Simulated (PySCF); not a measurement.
# What a change does: NMR shielding calculation on C5H4OS

System: C5H4OS (2-thiophenecarboxaldehyde).
Method of run 1: GIAO PBE0/pcSseg-1 NMR shielding, non-relativistic, gas phase (PySCF 2.14.0).

The geometry comes from this level: GFN2-xTB. Text and figures count atoms from 1; the logs count them from 0 in places.

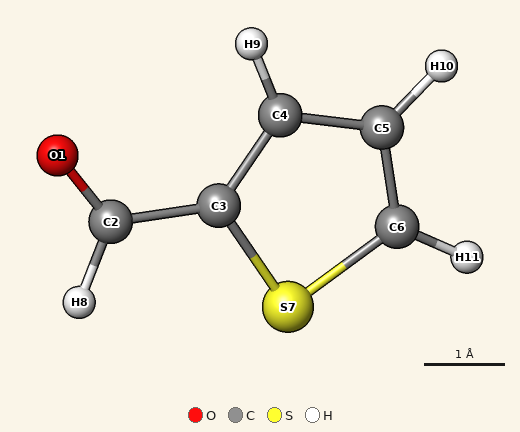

The input geometry (ball-and-stick view, seen at a tilt; atoms are numbered from 1 in the order of the input). Bond lengths as drawn: C–C 1.36 to 1.45 Å, C–H 1.07 to 1.11 Å, C–O 1.21 Å and C–S 1.71 to 1.74 Å.

**Input file, run 1**
```
{"job": {"kind": "nmr", "xc": "PBE0", "basis": "pcSseg-1"}, "charge": 0, "multiplicity": 1}
O      0.835759    -2.013214    -1.980083
C     -0.137947    -1.656166    -1.363188
C     -0.163031    -0.557636    -0.423180
C      0.875102     0.268126    -0.057142
C      0.496389     1.234669     0.885136
C     -0.821048     1.138836     1.228602
S     -1.624826    -0.128984     0.411518
H     -1.115683    -2.164163    -1.478075
H      1.864113     0.163274    -0.465176
H      1.165217     1.970426     1.294202
H     -1.368621     1.747504     1.921422
```

The first line tells a small driver script what to run in PySCF; the rest is the geometry in Å.

Launched with:
```bash
OMP_NUM_THREADS=1 python <driver script> task.json out
```

Hardware: 1 CPU thread, shared host.

**Output (run 1)**
```
coarse grid: 10624 points
cycle   1  E = -665.6568591807  dE =  1.426e+00  |g| = 7.778e-01  |ddm| = 3.480e+00
cycle   2  E = -665.0939313396  dE =  5.629e-01  |g| = 1.804e+00  |ddm| = 3.862e+00
cycle   3  E = -665.7802976336  dE = -6.864e-01  |g| = 1.133e-01  |ddm| = 3.230e+00
cycle   4  E = -665.7816151353  dE = -1.318e-03  |g| = 9.325e-02  |ddm| = 2.117e-01
cycle   5  E = -665.7836754187  dE = -2.060e-03  |g| = 2.398e-02  |ddm| = 1.277e-01
cycle   6  E = -665.7838370534  dE = -1.616e-04  |g| = 8.374e-03  |ddm| = 3.921e-02
cycle   7  E = -665.7838524678  dE = -1.541e-05  |g| = 2.579e-03  |ddm| = 9.161e-03
cycle   8  E = -665.7838538210  dE = -1.353e-06  |g| = 8.789e-04  |ddm| = 3.331e-03
final grid: 100488 points
cycle   9  E = -665.8383552418  dE = -1.029e-06  |g| = 1.293e-02  |ddm| = 2.744e-02
cycle  10  E = -665.8382544406  dE =  1.008e-04  |g| = 2.519e-02  |ddm| = 3.699e-02
cycle  11  E = -665.8383911750  dE = -1.367e-04  |g| = 1.883e-03  |ddm| = 2.692e-02
cycle  12  E = -665.8383918651  dE = -6.900e-07  |g| = 3.858e-04  |ddm| = 2.407e-03
cycle  13  E = -665.8383919060  dE = -4.088e-08  |g| = 1.761e-04  |ddm| = 7.178e-04
cycle  14  E = -665.8383919134  dE = -7.421e-09  |g| = 4.303e-05  |ddm| = 1.766e-04
cycle  15  E = -665.8383919138  dE = -4.181e-10  |g| = 1.601e-05  |ddm| = 5.542e-05
converged SCF energy = -665.8383919138

GIAO shielding tensors (ppm)
atom      isotropic    diamagn.    paramagn.     s11        s22        s33       span
  0 O     -307.011     398.959    -705.970   -904.866   -386.494    370.325   1275.190
  1 C        3.109     240.057    -236.948    -89.452      2.436     96.343    185.795
  2 C       34.172     268.178    -234.006    -35.087     26.368    111.235    146.322
  3 C       51.066     249.967    -198.901    -26.072     15.800    163.468    189.541
  4 C       53.512     253.239    -199.727    -27.010     36.129    151.416    178.426
  5 C       42.917     259.916    -216.999    -53.345     36.308    145.789    199.134
  6 S      257.461    1056.996    -799.536    130.059    215.787    426.537    296.478
  7 H       21.776      26.488      -4.712     18.020     21.876     25.432      7.411
  8 H       23.450      31.990      -8.540     20.002     24.323     26.025      6.024
  9 H       24.265      30.468      -6.202     21.014     24.633     27.149      6.136
 10 H       24.089      30.444      -6.355     21.369     24.059     26.840      5.471
```

For run 2 the input was changed thus:
```diff
-"basis": "pcSseg-1"
+"basis": "STO-3G"
+"pop": true
+"scf": {"guess": "atom"
+"conv": 1e-11}
```

Predict how the results change.

The total energy of run 2 is 4844.6 kcal/mol higher, which measures the change of settings and not a stability. The HOMO goes from −7.48 to −4.33 eV. The LUMO goes from −2.07 to 1.20 eV. The dipole moment goes from 3.52 to 2.40 D. Of all shieldings, the largest change is that of S7, by +261.0 ppm. The SCF takes 12 iterations against 15. The basis functions go from 146 to 43.

**Output (run 2)**
```
final grid: 100488 points
cycle   1  E = -658.0217969093  dE =  2.908e-01  |g| = 5.189e-01  |ddm| = 5.415e+00
cycle   2  E = -657.7580387865  dE =  2.638e-01  |g| = 1.129e+00  |ddm| = 2.010e+00
cycle   3  E = -658.1159100251  dE = -3.579e-01  |g| = 7.277e-02  |ddm| = 1.302e+00
cycle   4  E = -658.1170610931  dE = -1.151e-03  |g| = 5.216e-02  |ddm| = 1.867e-01
cycle   5  E = -658.1179831507  dE = -9.221e-04  |g| = 8.173e-03  |ddm| = 8.139e-02
cycle   6  E = -658.1180015443  dE = -1.839e-05  |g| = 3.331e-03  |ddm| = 1.393e-02
cycle   7  E = -658.1180049587  dE = -3.414e-06  |g| = 6.672e-04  |ddm| = 4.922e-03
cycle   8  E = -658.1180050594  dE = -1.007e-07  |g| = 3.758e-04  |ddm| = 1.410e-03
cycle   9  E = -658.1180051108  dE = -5.140e-08  |g| = 2.957e-05  |ddm| = 6.064e-04
cycle  10  E = -658.1180051111  dE = -3.424e-10  |g| = 1.336e-05  |ddm| = 7.099e-05
cycle  11  E = -658.1180051112  dE = -5.934e-11  |g| = 2.188e-06  |ddm| = 2.112e-05
cycle  12  E = -658.1180051112  dE = -4.547e-12  |g| = 6.442e-07  |ddm| = 4.405e-06
converged SCF energy = -658.1180051112

GIAO shielding tensors (ppm)
atom      isotropic    diamagn.    paramagn.     s11        s22        s33       span
  0 O     -271.976     381.636    -653.613  -1057.539   -235.990    477.600   1535.140
  1 C      111.288     254.415    -143.127     17.128    143.504    173.234    156.106
  2 C      108.578     258.778    -150.199     50.895     93.437    181.403    130.507
  3 C      129.765     256.487    -126.723     75.993    109.762    203.539    127.546
  4 C      129.912     256.362    -126.450     70.131    118.803    200.804    130.673
  5 C      113.748     258.571    -144.823     35.481    110.983    194.780    159.299
  6 S      518.448    1044.782    -526.335    420.601    473.553    661.189    240.588
  7 H       22.914      29.305      -6.391     20.130     22.292     26.321      6.191
  8 H       25.867      32.414      -6.547     21.805     26.377     29.419      7.614
  9 H       26.440      30.921      -4.481     22.867     26.457     29.997      7.130
 10 H       25.968      30.678      -4.710     23.508     26.391     28.007      4.499
```

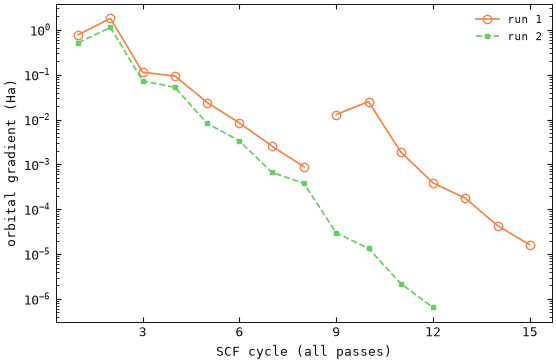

Convergence of the two runs: orbital gradient against the SCF cycle. A break in a curve parts two SCF passes (coarse and final grid). Run 1 takes 15 cycles in all, and run 2 takes 12.

**The two runs side by side**

| quantity | run 1 | run 2 |
| --- | --- | --- |
| outcome | converged | converged |
| total energy (hartree) | −665.838392 | −658.118005 |
| HOMO (eV) | −7.48 | −4.33 |
| LUMO (eV) | −2.07 | 1.20 |
| dipole moment (D) | 3.52 | 2.40 |
| shielding of O1 (ppm) | −307.0 | −272.0 |
| shielding of C2 (ppm) | 3.1 | 111.3 |
| shielding of C3 (ppm) | 34.2 | 108.6 |
| shielding of C4 (ppm) | 51.1 | 129.8 |
| shielding of C5 (ppm) | 53.5 | 129.9 |
| shielding of C6 (ppm) | 42.9 | 113.7 |
| shielding of S7 (ppm) | 257.5 | 518.4 |
| SCF iterations | 15 | 12 |
| basis functions | 146 | 43 |
| wall time (shared host) | 38 s | 12 s |
